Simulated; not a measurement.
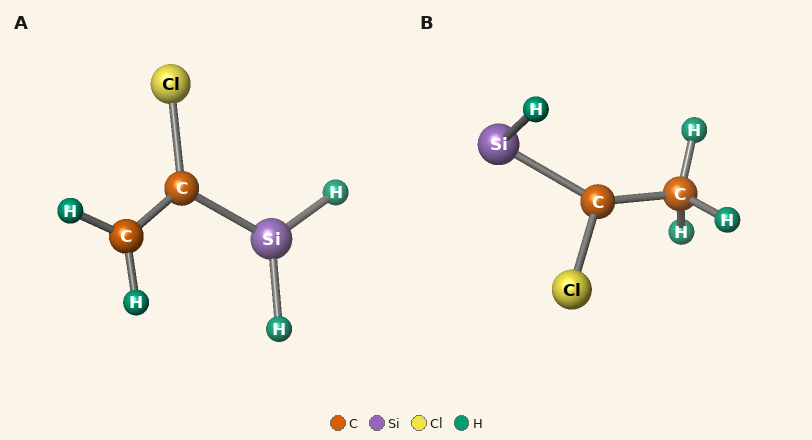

2 stationary structures of one formula. Charge +1, singlet. Geometries: PBE0-D4/def2-TZVP. Electronic energies: PBE-D4/def2-TZVPP, without zero-point energy. No frequency run is at hand to confirm each as a minimum. Each is one conformer, not always the lowest.

**Which is lowest in energy, and by how much?**

A is lowest (Cs); B lies 55.0 kJ/mol above it (C1).

Cost: of two timed runs behind this (PBE-D4/def2-TZVPP), the shorter needed 3.6 s of wall time and the longer 3.7 s, on 2 threads of Intel Xeon Platinum 8259CL. Shared hosts; development build.
